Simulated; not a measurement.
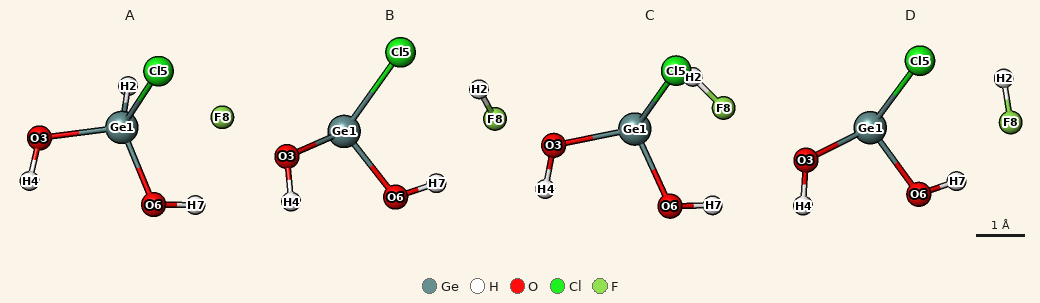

4 geometries from one relaxation of GeH₃O₂ClF (multiplicity 2), in shuffled order. Style: ball-and-stick. Shown from a free direction.

The run was meant to prepare an end point of a later path (reaction) calculation, from a guessed geometry; whether the relaxed structure still is that end point isn't judged here.

Level of theory: UKS PBE0/def2-SVP. (collinear spin; force threshold 0.03 eV/Å; at most 50 steps)

Put them in the order of the run, from the start to the converged end.

A, C, D, B. They are steps 0, 12, 25, 35, at +52.1 kcal/mol, +8.62 kcal/mol, +5.07 kcal/mol relative to the last. The atom that moves furthest after the best rigid fit is H2 (2.04 Å). By element the largest moves are H 2.04 Å, Cl 1.14 Å, Ge 0.85 Å, O 0.82 Å, F 0.43 Å. Near-neighbour distances that change, for instance: Ge1–H2 1.556 → 2.982 Å, H2–F8 2.098 → 0.937 Å, Ge1–F8 2.614 → 3.302 Å, Ge1–Cl5 2.147 → 2.238 Å. New bonds form, among them: H2–F8 (2.10 → 0.94 Å). Bonds break, among them: Ge1–H2 (1.56 → 2.98 Å). Among the angles between lasting bonds that change: Cl5–Ge1–O6 111.9° → 107.8°. Among other motions, groups turn about Ge1–O6 by about 40°. After 31 accepted moves (35 points after the start) the energy has fallen by 52.1 kcal/mol. The largest force component goes from 0.52 to 0.03 eV/Å. The line search rejected the trial steps at points 5, 10, 16, 21 of the run, counted from 0. Cost: 92 s on 4 threads of AMD EPYC 7B13 (Zen 3) (shared host), peak memory 0.43 GiB.
